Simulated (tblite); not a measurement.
**Nudged elastic band, with input and output: C$_{3}$H$_{8}$BrGeP**

- system: C$_{3}$H$_{8}$BrGeP
- method: GFN2-xTB climbing-image nudged elastic band, gas phase (tblite 0.8.0)

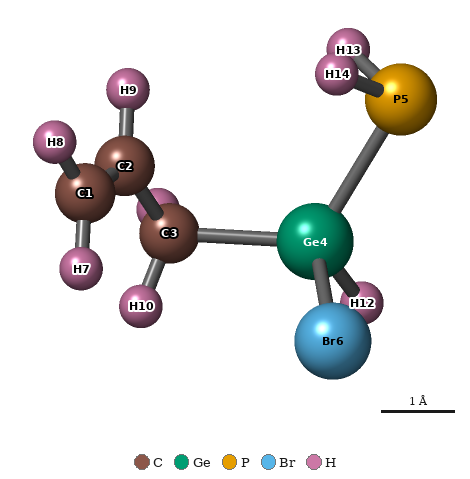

Figure 1. The input geometry (ball-and-stick view, seen at a tilt; atoms are numbered from 1 in the order of the input). Sticks mark near contacts.

## Summary

```csv
quantity,value
outcome,converged
forward barrier,1.382 eV
hardware,"1 CPU thread, shared host"
wall time,9.6 s
peak memory,0.2 GiB
```

## Input
```
{"job": {"xc": "GFN2-xTB", "basis": "xTB", "kind": "neb"}, "charge": 0, "multiplicity": 1}
C     -1.109765     0.271756     2.017783
C     -0.865205     0.754118     0.810488
C     -1.066129    -0.010834    -0.443882
Ge     0.676390    -0.893708    -1.024493
P      2.654823     0.328684    -0.894367
Br     0.895045    -2.739232     0.349394
H     -1.512373    -0.718185     2.158769
H     -0.930028     0.849635     2.907887
H     -0.456956     1.752198     0.694744
H     -1.794977    -0.808729    -0.305281
H     -1.393595     0.634203    -1.258487
H      0.483134    -1.551225    -2.411574
H      2.023982     1.473512    -1.364203
H      2.394975     0.657335     0.431464
```

The first line tells a small driver script what to run in tblite; the rest is the geometry in Å.

Run as:
```bash
OMP_NUM_THREADS=1 python <driver script> task.json out
```

## What the program printed
```
image   E - E0 / eV
  0       0.0000
  1       0.0434
  2       1.3824
  3       0.1342
  4       0.0177
  5       0.0107
  6       0.0064
```

Hardware used: one thread of Intel Xeon Platinum 8259CL. The machine was shared with other jobs.
